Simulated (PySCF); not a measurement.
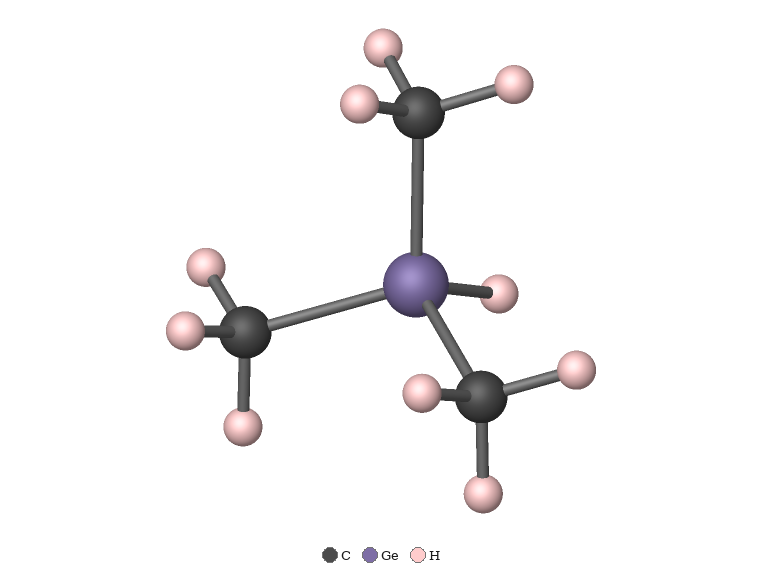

(Drawn from a calculation with PySCF.)

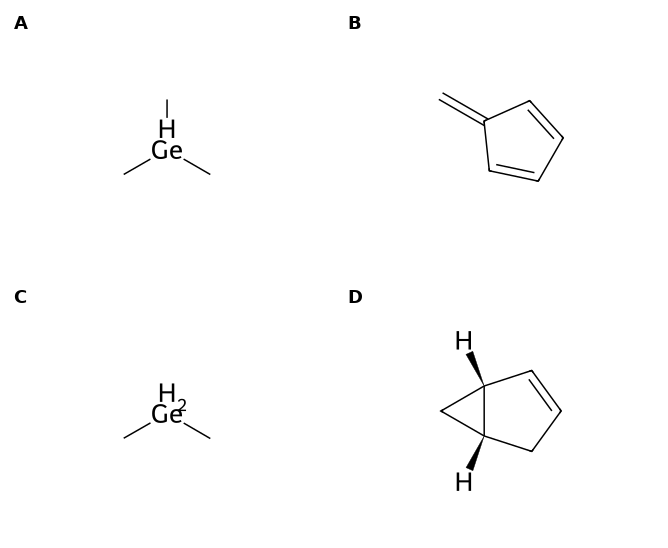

### Which structural formula matches the 3D model?

A, `[CH3][GeH]([CH3])[CH3]`.

Time and hardware: 4 timed runs behind this (inputs of 11 to 14 atoms) took 60 to 89 s of wall time each, on one thread of Arm Neoverse N1. The hosts were shared with other jobs, which can slow a run.
